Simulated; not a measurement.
**Ga2AsN: optical response**

The task, for Ga2AsN: relax the cell, relax to small forces and stress, compute the optical spectrum and derive Seebeck coefficients and conductivity over τ.

Method: DFT PBE, scalar-relativistic, plane waves, PAW.

## (1) Starting point

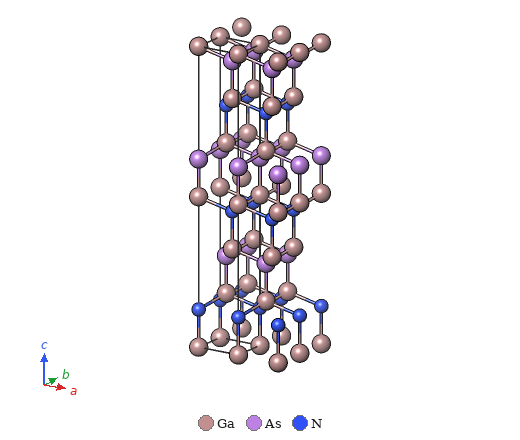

The starting structure, seen slightly off an axis (gallium pink, arsenic purple, nitrogen blue). 2×2×1 cells are drawn. Atoms on the faces are drawn again on the opposite ones. The cell drawn here is the conventional one.

Structure file:

```
Ga As N
1.0
     1.73445    1.00139    5.66470
    -1.73445    1.00139    5.66470
     0.00000   -2.00278    5.66470
Ga As N
2 1 1
Cartesian
  0.0000 0.0000 0.0000
  0.0000 0.0000 8.4971
  0.0000 0.0000 6.3728
  0.0000 0.0000 14.8698
```

This is a trial structure built by rule; it need not be a known or stable form of this composition.

## (2) Probe: one point at the start

input.yaml reads:

```yaml
crystal:
  lattice:
    - [1.7344542189, 1.0013876102, 5.664703758]
    - [-1.7344542189, 1.0013876102, 5.664703758]
    - [0.0, -2.0027752204, 5.664703758]
  atoms:
    - { symbol: Ga, position: [0.0, 0.0, 0.0] }
    - { symbol: Ga, position: [0.5, 0.5, 0.5] }
    - { symbol: As, position: [0.375, 0.375, 0.375] }
    - { symbol: "N", position: [0.875, 0.875, 0.875] }
basis:
  ecutwfc: 420
kpoints:
  mp_grid: { grid: [6, 6, 6] }
hamiltonian:
  xc: pbe
scf:
  occupations: { method: gaussian, width: 0.1 }
output:
  forces: true
  stress: true
  eigenvalues: true
```

Command:

```console
$ dft run input.yaml --threads 2 --pin off --max-ram 6144MiB --backend cpu --events-out ev --progress --plain --runs-dir out
```

Standard output (excerpt; [...] marks lines left out):

```text
Warning: RAYON_NUM_THREADS=2 ignored (pool sized by the plan → 2); use --threads N
[...]
Pseudopotentials: kind: paw
Pseudopotential: Ga, paw, valence charge 13, recommended cutoff 420 eV (normal), Ga.paw
Pseudopotential: As, paw, valence charge 15, recommended cutoff 420 eV (normal), As.paw
Pseudopotential: N, paw, valence charge 5, recommended cutoff 420 eV (normal), N.paw
Functional definition: PBE
[...]
Crystal: 4 atoms, lattice volume = 59.033 Å³
Basis set: ecut = 420 eV, 1141 PW (Γ), FFT grids on a1−a3, a2−a3, a3, exchange–correlation on 48×48×90 points (8 copies of the dense FFT grid, shifted against one another)
Bands: 28, of which v1, the nominal top of the filled ones, is band 23 counted from 1 (22 counted from 0)
[...]
SCF converged after 7 iterations
Free energy (F): -12804.253287 eV
[...]
E sigma→0 (E₀):  -12804.253104 eV
Entropy (-TS):   -0.000365 eV (-0.091 meV/atom)
Fermi energy:    11.208566 eV
[...]
--- Forces (eV/Å), atoms counted from 1 ---
  atom   1  Ga     0.00000000    -0.00000000    -5.51733663
  atom   2  Ga     0.00000000    -0.00000000     5.75012731
  atom   3  As     0.00000000     0.00000000    -0.39696992
  atom   4  N     -0.00000000    -0.00000000     0.16423900
[...]
--- Stress (GPa, compression-positive) ---
       30.996172       0.000000       0.000000
        0.000000      30.996172       0.000000
        0.000000       0.000000      27.558308
  P = ⅓ Tr σ = 29.8502 GPa (298.502 kbar)
--- Band table (eV; the first three rows and the last of 32) ---
[...]
```

Run time: 2.7 s. Hardware: 2 threads of Intel Xeon Platinum 8488C (Sapphire Rapids), shared host; peak memory 0.38 GiB.

From the probe: pressure 29.9 GPa, largest force 5.75 eV/Å, gap on this mesh 0.18 eV. Stress or forces are large, so a loose relaxation on a coarse mesh comes first.

## (3) Rough relaxation on the coarse mesh

input.yaml: that of step 2 with these lines changed.

```diff
@@ -22 +22,6 @@
   eigenvalues: true
+relax:
+  adjacent_minimum: "off"
+  f_tol: 0.05
+  max_steps: 80
+  cell: { stress_tol: 0.5 }
```

Command:

```console
$ dft run input.yaml --threads 2 --pin off --max-ram 6144MiB --backend cpu --events-out ev --progress --plain --runs-dir out
```

Standard output:

```text
Warning: RAYON_NUM_THREADS=2 ignored (pool sized by the plan → 2); use --threads N
basis.fft_grid_basis auto: the FFT boxes are laid along the combinations [[1, 0, -1], [0, 1, -1], [0, 0, 1]] of the cell's own vectors, 3.469, 3.469 and 6.008 Å long. The dense box has 24×24×45 points. Along the cell's own vectors, as sized, it would have 45×45×45, 3.52 times as many. Of the 6 symmetry operations that the crystal satisfies within crystal.symmetry.tolerance (time reversal apart; of a slab, those that keep its plane) the dense box along the cell's own vectors carries 6, and the one as laid loses 4 of those. basis.fft_grid_basis: typed keeps the cell's own vectors: state it where this run's energies or levels are differenced outside the engine with another run's, or held beside a run that keeps those vectors.
Engine: dft, x86_64-unknown-linux-gnu
[... 5 set-up lines as earlier in the session ...]
  parameter kappa = 0.804
  parameter beta = 0.06672455060314922
  exchange = pbe_x(kappa = kappa, mu = beta*pi^2/3)
  correlation = pbe_c(beta = beta)
Crystal: 4 atoms, lattice volume = 59.033 Å³
Basis set: ecut = 420 eV, 1141 PW (Γ), FFT grids on a1−a3, a2−a3, a3, exchange–correlation on 48×48×90 points (8 copies of the dense FFT grid, shifted against one another)
Bands: 28, of which v1, the nominal top of the filled ones, is band 23 counted from 1 (22 counted from 0)
Symmetry: 6 space group operations
Space group: R3m (ITA 160), of the structure as read, at distance tolerance 3.9e-5 Å
k-points: 32 of 216 (time reversal used)
Non-local potential: Ga, projectors of the file, l = 0: 2, l = 1: 2, l = 2: 3, l = 3: 1
Non-local potential: As, projectors of the file, l = 0: 2, l = 1: 2, l = 2: 3, l = 3: 1
Non-local potential: N, projectors of the file, l = 0: 2, l = 1: 2, l = 2: 1
PAW form: soft (Blöchl's): semilocal exchange-correlation on the pseudo side does not see the compensation charge
PAW one-centre angular grid: Ga, 590 points (default); XC on 64 Gauss nodes
PAW one-centre angular grid: As, 590 points (default); XC on 64 Gauss nodes
PAW one-centre angular grid: N, 110 points (default); XC on 64 Gauss nodes
Initial density: superposition of atomic densities (neutral atoms: chi_scale 0, normalization atom), corrected by the library's trained network
Initial wavefunctions: pseudopotential atomic-orbital guess
Functional: x = pbe(κ = 0.804, μ = 0.2195149727645171), c = pbe(β = 0.06672455060314922)
SCF iter   1: F=—  HF=-12804.253942 eV  |F-HF|=—  |Δ(HF+E_count)|=         —  Δρ=2.56e-3  dr2=4.75e-3  ethr=1.77e-3  ⟨swp⟩=5.5  Hψ=3833  notcnv=0
preconditioner: auto → Resta (q_TF=auto, 2.617 Å⁻¹)  ε∞=4.3  [insulator: Δε(μ)=0.228 eV  Ē_g=15.884 eV  σ=0.100 eV  W_gap=0.89  n_scr=22 (ndim 8)  ℏωp=29.0 eV  f_vac=0.014  D(μ)=0.04/eV (n_scr^D=0)  ε∞_Penn≈4.3]
SCF iter   2: F=—  HF=-12804.253618 eV  |F-HF|=—  |Δ(HF+E_count)|=   3.24e-4  Δρ=1.27e-3  dr2=1.23e-3  ethr=1.03e-5  ⟨swp⟩=1.8  Hψ=1498  notcnv=0
SCF iter   3: F=—  HF=-12804.253358 eV  |F-HF|=—  |Δ(HF+E_count)|=   2.60e-4  Δρ=5.34e-4  dr2=2.95e-4  ethr=2.67e-6  ⟨swp⟩=3.0  Hψ=1445  notcnv=0
SCF iter   4: F=—  HF=-12804.253289 eV  |F-HF|=—  |Δ(HF+E_count)|=   6.93e-5  Δρ=1.41e-4  dr2=1.70e-5  ethr=6.42e-7  ⟨swp⟩=2.0  Hψ=1427  notcnv=0
SCF iter   5: F=—  HF=-12804.253287 eV  |F-HF|=—  |Δ(HF+E_count)|=   1.65e-6  Δρ=8.00e-5  dr2=3.58e-6  ethr=3.70e-8  ⟨swp⟩=2.0  Hψ=1441  notcnv=0
SCF iter   6: F=—  HF=-12804.253287 eV  |F-HF|=—  |Δ(HF+E_count)|=   4.96e-7  Δρ=2.67e-5  dr2=3.98e-7  ethr=7.77e-9  ⟨swp⟩=2.0  Hψ=1441  notcnv=0
SCF iter   7: F=-12804.253287 eV  HF=-12804.253287 eV  |F-HF|=4.42e-8  |Δ(HF+E_count)|=   6.12e-8  Δρ=9.40e-6  dr2=4.51e-8  ethr=2.17e-10  ⟨swp⟩=8.8  Hψ=4619  notcnv=0
SCF 1 converged in 7 iterations: F = -12804.253287 eV  dr2 = 4.51e-8
relax step   1: F+E_penalty+E_count = -12804.25328690 eV  Δ(F+E_penalty+E_count) = +0.000e0 eV  max|allowed force component| = 5.750e0 eV/Å  Δτ_max = 0.0000 Å  P = +29.850 GPa  Ω = 59.033 Å³  (7 SCF iters, dr2 threshold 1.00e-7 eV, accepted)
Crystal: 4 atoms, lattice volume = 65.240 Å³
Basis set: ecut = 420 eV, 1249 PW (Γ), FFT grids on a1−a3, a2−a3, a3, exchange–correlation on 48×48×90 points (8 copies of the dense FFT grid, shifted against one another)
Initial density: handed on by an earlier stage of this run
Initial wavefunctions: those handed on with the density
iter 1 solved again at ethr=6.62e-4 eV; its pass at ethr=3.10e-3 eV (dr2=3.05e-1 eV) is discarded
SCF iter   1: F=—  HF=-12806.160356 eV  |F-HF|=—  |Δ(HF+E_count)|=         —  Δρ=2.67e-2  dr2=3.06e-1  ethr=6.62e-4  ⟨swp⟩=1.0  Hψ=5567  notcnv=0
preconditioner: auto → Kerker (q_TF=auto, 2.574 Å⁻¹)  [metal: Δε(μ)=0.057 eV  Ē_g=15.501 eV  σ=0.100 eV  W_gap=0.31  n_scr=22 (ndim 8)  ℏωp=27.6 eV  f_vac=0.048  D(μ)=0.34/eV (n_scr^D=0)]
SCF iter   2: F=—  HF=-12806.110241 eV  |F-HF|=—  |Δ(HF+E_count)|=   5.01e-2  Δρ=1.41e-2  dr2=1.06e-1  ethr=6.62e-4  ⟨swp⟩=2.7  Hψ=1412  notcnv=0
SCF iter   3: F=—  HF=-12806.098233 eV  |F-HF|=—  |Δ(HF+E_count)|=   1.20e-2  Δρ=3.51e-3  dr2=1.38e-2  ethr=2.29e-4  ⟨swp⟩=2.2  Hψ=1639  notcnv=0
SCF iter   4: F=—  HF=-12806.093473 eV  |F-HF|=—  |Δ(HF+E_count)|=   4.76e-3  Δρ=1.93e-3  dr2=4.38e-3  ethr=3.00e-5  ⟨swp⟩=2.0  Hψ=1672  notcnv=0
SCF iter   5: F=—  HF=-12806.093498 eV  |F-HF|=—  |Δ(HF+E_count)|=   2.47e-5  Δρ=7.60e-4  dr2=8.99e-4  ethr=9.53e-6  ⟨swp⟩=2.0  Hψ=1316  notcnv=0
SCF iter   6: F=—  HF=-12806.093359 eV  |F-HF|=—  |Δ(HF+E_count)|=   1.39e-4  Δρ=3.67e-4  dr2=2.93e-4  ethr=1.95e-6  ⟨swp⟩=2.0  Hψ=1633  notcnv=0
SCF iter   7: F=—  HF=-12806.093291 eV  |F-HF|=—  |Δ(HF+E_count)|=   6.82e-5  Δρ=1.68e-4  dr2=5.90e-5  ethr=6.38e-7  ⟨swp⟩=2.0  Hψ=1632  notcnv=0
SCF iter   8: F=—  HF=-12806.093281 eV  |F-HF|=—  |Δ(HF+E_count)|=   9.62e-6  Δρ=9.66e-5  dr2=1.02e-5  ethr=1.28e-7  ⟨swp⟩=2.8  Hψ=1628  notcnv=0
SCF iter   9: F=—  HF=-12806.093281 eV  |F-HF|=—  |Δ(HF+E_count)|=   7.05e-7  Δρ=5.40e-5  dr2=3.17e-6  ethr=2.23e-8  ⟨swp⟩=2.0  Hψ=1622  notcnv=0
SCF iter  10: F=—  HF=-12806.093281 eV  |F-HF|=—  |Δ(HF+E_count)|=   3.24e-7  Δρ=2.17e-5  dr2=4.75e-7  ethr=6.88e-9  ⟨swp⟩=2.0  Hψ=1474  notcnv=0
SCF iter  11: F=-12806.093281 eV  HF=-12806.093281 eV  |F-HF|=3.11e-7  |Δ(HF+E_count)|=   2.63e-7  Δρ=1.75e-5  dr2=1.97e-7  ethr=8.70e-10  ⟨swp⟩=6.4  Hψ=4556  notcnv=0
SCF 2 converged in 11 iterations: F = -12806.093281 eV  dr2 = 1.97e-7
relax step   2: F+E_penalty+E_count = -12806.09328081 eV  Δ(F+E_penalty+E_count) = -1.840e0 eV  max|allowed force component| = 1.684e0 eV/Å  Δτ_max = 0.1949 Å  P = +7.087 GPa  Ω = 65.240 Å³  energy of the carried Pulay correction = -7.835e-3 eV  (11 SCF iters, dr2 threshold 4.00e-7 eV, accepted)
Crystal: 4 atoms, lattice volume = 67.951 Å³
Basis set: ecut = 420 eV, 1299 PW (Γ), FFT grids on a1−a3, a2−a3, a3, exchange–correlation on 48×48×90 points (8 copies of the dense FFT grid, shifted against one another)
iter 1 solved again at ethr=1.55e-4 eV; its pass at ethr=3.10e-3 eV (dr2=7.14e-2 eV) is discarded
SCF iter   1: F=—  HF=-12806.324068 eV  |F-HF|=—  |Δ(HF+E_count)|=         —  Δρ=1.05e-2  dr2=7.14e-2  ethr=1.55e-4  ⟨swp⟩=1.1  Hψ=5408  notcnv=0
preconditioner: auto → LDOS  [metal: Δε(μ)=0.066 eV  Ē_g=15.092 eV  σ=0.100 eV  W_gap=0.36  n_scr=22 (ndim 8)  ℏωp=27.0 eV  f_vac=0.038  D(μ)=0.97/eV (n_scr^D=2)  β→1.0]
SCF iter   2: F=—  HF=-12806.319111 eV  |F-HF|=—  |Δ(HF+E_count)|=   4.96e-3  Δρ=3.39e-3  dr2=2.28e-2  ethr=1.55e-4  ⟨swp⟩=2.9  Hψ=1601  notcnv=0
SCF iter   3: F=—  HF=-12806.315439 eV  |F-HF|=—  |Δ(HF+E_count)|=   3.67e-3  Δρ=1.74e-3  dr2=8.98e-3  ethr=4.97e-5  ⟨swp⟩=2.0  Hψ=1796  notcnv=0  defer=2
SCF iter   4: F=—  HF=-12806.313207 eV  |F-HF|=—  |Δ(HF+E_count)|=   2.23e-3  Δρ=4.46e-4  dr2=5.33e-4  ethr=1.95e-5  ⟨swp⟩=2.0  Hψ=1055  notcnv=0  defer=2
SCF iter   5: F=—  HF=-12806.313091 eV  |F-HF|=—  |Δ(HF+E_count)|=   1.16e-4  Δρ=1.21e-4  dr2=1.55e-5  ethr=1.16e-6  ⟨swp⟩=2.9  Hψ=1633  notcnv=0  defer=2
SCF iter   6: F=—  HF=-12806.313082 eV  |F-HF|=—  |Δ(HF+E_count)|=   8.65e-6  Δρ=3.94e-5  dr2=7.02e-7  ethr=3.37e-8  ⟨swp⟩=2.0  Hψ=1475  notcnv=0  defer=2
SCF iter   7: F=-12806.313082 eV  HF=-12806.313082 eV  |F-HF|=7.61e-9  |Δ(HF+E_count)|=   1.72e-7  Δρ=7.34e-6  dr2=3.44e-8  ethr=8.70e-10  ⟨swp⟩=7.4  Hψ=4478  notcnv=0
SCF 3 converged in 7 iterations: F = -12806.313082 eV  dr2 = 3.44e-8
relax step   3: F+E_penalty+E_count = -12806.31308244 eV  Δ(F+E_penalty+E_count) = -2.198e-1 eV  max|allowed force component| = 3.512e-1 eV/Å  Δτ_max = 0.0959 Å  P = +1.473 GPa  Ω = 67.951 Å³  energy of the carried Pulay correction = -1.102e-2 eV  (7 SCF iters, dr2 threshold 4.00e-7 eV, accepted)
[... 11 lines left out ...]
relax step   4: F+E_penalty+E_count = -12806.32722862 eV  Δ(F+E_penalty+E_count) = -1.415e-2 eV  max|allowed force component| = 1.489e-1 eV/Å  Δτ_max = 0.0214 Å  P = +0.232 GPa  Ω = 69.110 Å³  energy of the carried Pulay correction = -1.234e-2 eV  (6 SCF iters, dr2 threshold 4.00e-7 eV, accepted)
[... 8 lines left out ...]
relax step   5: F+E_penalty+E_count = -12806.32835611 eV  Δ(F+E_penalty+E_count) = -1.127e-3 eV  max|allowed force component| = 6.663e-2 eV/Å  Δτ_max = 0.0061 Å  P = +0.134 GPa  Ω = 69.139 Å³  energy of the carried Pulay correction = -1.237e-2 eV  (4 SCF iters, dr2 threshold 4.00e-7 eV, accepted)
[... 8 lines left out ...]
relax step   6: F+E_penalty+E_count = -12806.32865699 eV  Δ(F+E_penalty+E_count) = -3.009e-4 eV  max|allowed force component| = 3.095e-3 eV/Å  Δτ_max = 0.0047 Å  P = +0.011 GPa  Ω = 69.209 Å³  energy of the carried Pulay correction = -1.245e-2 eV  (4 SCF iters, dr2 threshold 2.77e-7 eV, accepted)
[... 11 lines left out ...]
relax step   7: F+E_penalty+E_count = -12806.35380785 eV  Δ(F+E_penalty+E_count) = -2.515e-2 eV  max|allowed force component| = 9.458e-3 eV/Å  Δτ_max = 0.0000 Å  P = +0.460 GPa  Ω = 69.209 Å³  stress off target by 6.17e-1 GPa  SCF on the basis re-selected at this cell (its energy is not comparable with the rows above)  (6 SCF iters)
[... 10 lines left out ...]
relax step   8: F+E_penalty+E_count = -12806.35397401 eV  Δ(F+E_penalty+E_count) = -1.662e-4 eV  max|allowed force component| = 5.526e-3 eV/Å  Δτ_max = 0.0005 Å  P = +0.049 GPa  Ω = 69.522 Å³  energy of the carried Pulay correction = -3.550e-4 eV  (4 SCF iters, dr2 threshold 4.00e-7 eV, accepted)
iter 1 solved again at ethr=1.30e-8 eV; its pass at ethr=3.10e-3 eV (dr2=5.97e-6 eV) is discarded
SCF iter   1: F=—  HF=-12806.354011 eV  |F-HF|=—  |Δ(HF+E_count)|=         —  Δρ=1.66e-4  dr2=6.37e-7  ethr=1.30e-8  ⟨swp⟩=2.3  Hψ=5900  notcnv=0
preconditioner: auto → LDOS  [metal: Δε(μ)=0.080 eV  Ē_g=14.964 eV  σ=0.100 eV  W_gap=0.38  n_scr=22 (ndim 8)  ℏωp=26.7 eV  f_vac=0.036  D(μ)=0.82/eV (n_scr^D=2)  β→1.0]
SCF iter   2: F=—  HF=-12806.354329 eV  |F-HF|=—  |Δ(HF+E_count)|=   3.18e-4  Δρ=2.13e-5  dr2=2.23e-7  ethr=1.38e-9  ⟨swp⟩=2.0  Hψ=1470  notcnv=0
SCF iter   3: F=—  HF=-12806.354328 eV  |F-HF|=—  |Δ(HF+E_count)|=   1.81e-6  Δρ=1.43e-5  dr2=3.21e-8  ethr=4.86e-10  ⟨swp⟩=2.0  Hψ=1470  notcnv=0
SCF iter   4: F=-12806.354329 eV  HF=-12806.354329 eV  |F-HF|=7.10e-8  |Δ(HF+E_count)|=   1.52e-6  Δρ=3.10e-6  dr2=1.85e-9  ethr=8.70e-12  ⟨swp⟩=3.2  Hψ=3924  notcnv=0
SCF 9 converged in 4 iterations: F = -12806.354329 eV  dr2 = 1.85e-9
relax step   9: F+E_penalty+E_count = -12806.35432927 eV  Δ(F+E_penalty+E_count) = -3.553e-4 eV  max|allowed force component| = 5.543e-3 eV/Å  Δτ_max = 0.0000 Å  P = +0.049 GPa  Ω = 69.522 Å³  stress off target by 1.04e-1 GPa  SCF on the basis re-selected at this cell (its energy is not comparable with the rows above)  (4 SCF iters)
basis re-selected at this cell: Δ(F+E_penalty+E_count) = -3.553e-4 eV, ΔP = -0.001 GPa vs the last step (what re-selecting the basis moved, of the pressure what is left beyond the Pulay correction that the steps carried, after the strain that the cell walked since its last selection, with what the two solves' SCF thresholds leave and, on support functions, any second-order correction that the steps lacked; it is no measure of the basis error at this ecutwfc). This SCF's stress stands 1.04e-1 GPa from its target on what of the cell is left free (relax.cell.stress_tol is 5.00e-1 GPa) and its largest allowed force component is 5.54e-3 eV/Å (relax.f_tol is 5.00e-2 eV/Å): within both
SCF converged after 4 iterations
Free energy (F): -12806.354329 eV
Harris-Foulkes:  -12806.354329 eV  (|F-HF|=7.10e-8)
Internal energy: -12806.350206 eV  (E = F + TS)
E sigma→0 (E₀):  -12806.352267 eV
Entropy (-TS):   -0.004124 eV (-1.031 meV/atom)
Fermi energy:    9.204430 eV
--- Per-component energies (eV) ---
  E_band       = -332.882735
  E_kinetic    = 461.250672
  E_local      = -5927.872462  (includes V_loc(G=0)·N_el)
  E_nonlocal   = 227.615028
  E_hartree    = 2895.399861
  E_xc         = -275.951481
  E_vxc        = -269.754963  (∫ρ·V_xc dr)
  E_paw        = -5943.084995  (= ΣΔE_a)
  E_vpaw       = -614.918249  (= ΣTr[D̂ρ^β])
  E_aug_tail   = -0.000176  (compensation charges beyond the density's cutoff)
  E_ewald      = -4243.706652
  E_smearing   = -0.004124  (= −TS)
  E_closure    = 0.000000  (closes the sum)
  Σ components = -12806.354329   (vs F -12806.354329, Δ=0.00e0)
--- Forces (eV/Å), atoms counted from 1 ---
  atom   1  Ga     0.00000000     0.00000000     0.00284607
  atom   2  Ga    -0.00000000    -0.00000000    -0.00260408
  atom   3  As    -0.00000000     0.00000000    -0.00554685
  atom   4  N      0.00000000     0.00000000     0.00528807
  max |Σ_I F_I| component: 1.68e-5 eV/Å
--- Stress (GPa, compression-positive) ---
        0.020702       0.000000       0.000000
        0.000000       0.020702       0.000000
        0.000000       0.000000       0.104318
  P = ⅓ Tr σ = 0.0486 GPa (0.486 kbar)
--- Band table (eV; the first three rows and the last of 32) ---
  k-point 0: bands = ["-26.0247", "-26.0186", "-26.0186", "-25.9947", "-25.9947", "-6.9145", "-6.2476", "-6.2476", "-6.1878", "-6.1878", "-6.1697", "-5.7493", "-5.7493", "-5.6257", "-5.6257", "-5.3911", "-3.1430", "1.6679", "6.4744", "6.4744", "7.3538", "7.7619", "9.6940", "9.6940", "12.5455", "14.3113", "14.3914", "14.3914"]
  k-point 1: bands = ["-26.0241", "-26.0190", "-26.0185", "-25.9947", "-25.9936", "-6.8970", "-6.2862", "-6.2373", "-6.1945", "-6.1812", "-6.0565", "-5.7879", "-5.7351", "-5.6418", "-5.6275", "-5.2128", "-2.8669", "1.9455", "4.9026", "6.2159", "7.1683", "7.4130", "9.0187", "9.2083", "13.0028", "13.6570", "14.2314", "15.0265"]
  k-point 2: bands = ["-26.0230", "-26.0197", "-26.0185", "-25.9946", "-25.9913", "-6.8860", "-6.2901", "-6.2267", "-6.2071", "-6.1575", "-5.9266", "-5.8483", "-5.7089", "-5.6646", "-5.6286", "-4.7512", "-2.1622", "2.2733", "3.6682", "4.6772", "5.7627", "6.4625", "8.0810", "10.5141", "12.2303", "12.7604", "13.9061", "15.6131"]
  k-point 31: bands = ["-26.0247", "-26.0186", "-26.0186", "-25.9947", "-25.9947", "-6.9057", "-6.2463", "-6.2463", "-6.1870", "-6.1870", "-6.1317", "-5.7510", "-5.7510", "-5.6264", "-5.6264", "-5.2353", "-3.6907", "3.7748", "4.2109", "6.5063", "6.5063", "9.2665", "9.5345", "9.5345", "12.5848", "12.9727", "14.6604", "14.6604"]
--- Relaxed structure (7 steps of the walk, 7 accepted, 2 SCFs on fresh bases) ---
  F+E_penalty+E_count = -12806.35432927 eV   max|allowed force component| = 5.543e-3 eV/Å   (the final SCF, on the basis selected at the relaxed cell)
  cell:  # Å, volume = 69.5220 Å³
    - [1.8154370130930544, 1.048143048206085, 6.089325643247209]
    - [-1.8154370130930544, 1.048143048206085, 6.089325643247209]
    - [-2.138732569349045e-33, -2.09628609641217, 6.089325643247209]
  atoms:
    - { symbol: Ga, position: [-0.016607361891234233, -0.016607361891234233, -0.016607361891234233] }
    - { symbol: Ga, position: [0.5135466460940524, 0.5135466460940524, 0.5135466460940524] }
    - { symbol: As, position: [0.377255769273227, 0.377255769273227, 0.377255769273227] }
    - { symbol: N, position: [0.8758049465239546, 0.8758049465239546, 0.8758049465239546] }
```

Wall time 31 s (2 threads of Intel Xeon Platinum 8488C (Sapphire Rapids), shared host); peak memory 0.42 GiB.

Relaxation path:

```csv
step,E - E(step 1) (eV/cell),largest force component (eV/Å),pressure (GPa),volume (Å³)
1,0.0000,5.7501,29.85,59.03
2,-1.8400,1.6843,7.09,65.24
3,-2.0598,0.3512,1.47,67.95
4,-2.0739,0.1489,0.23,69.11
5,-2.0751,0.0666,0.13,69.14
6,-2.0754,0.0031,0.01,69.21
7,-2.1005,0.0095,0.46,69.21
8,-2.1007,0.0055,0.05,69.52
9,-2.1010,0.0055,0.05,69.52
```

Step 1 is the start. Steps 7, 9 each repeat the geometry before them on a plane-wave basis chosen anew, so the energy can jump there without any move.

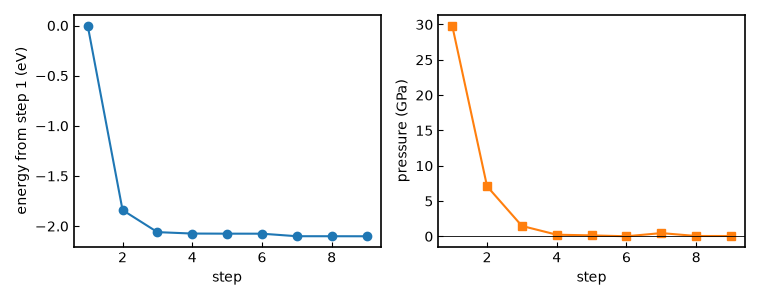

Energy and pressure along the relaxation.

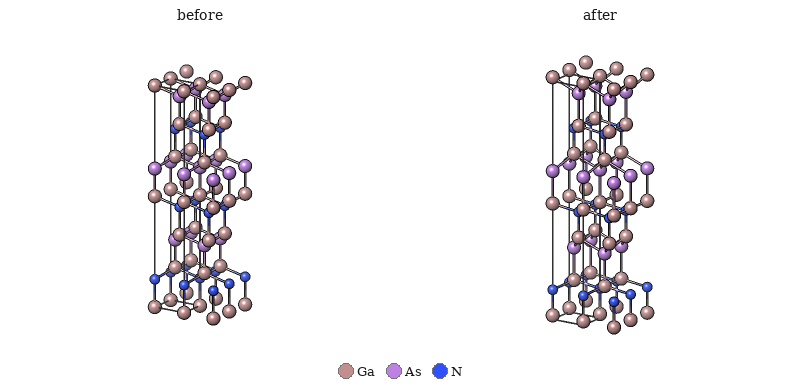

Before and after, at one scale.

Lengths and angles in the start's conventional setting:

|  | before | after | change |
| --- | --- | --- | --- |
| a (Å) | 3.469 | 3.631 | +4.7 % |
| b (Å) | 3.469 | 3.631 | +4.7 % |
| c (Å) | 16.994 | 18.268 | +7.5 % |
| volume (Å³/atom) | 14.76 | 17.38 | +17.8 % |
| shortest distance (Å) | 2.124 | 1.965 | -7.5 % |
| space group (0.01 Å) | R3m | R3m | same |

The run keeps the 6 symmetry operations of the start, so it could not have lowered the symmetry.

(Continued in part 2 of 3.)
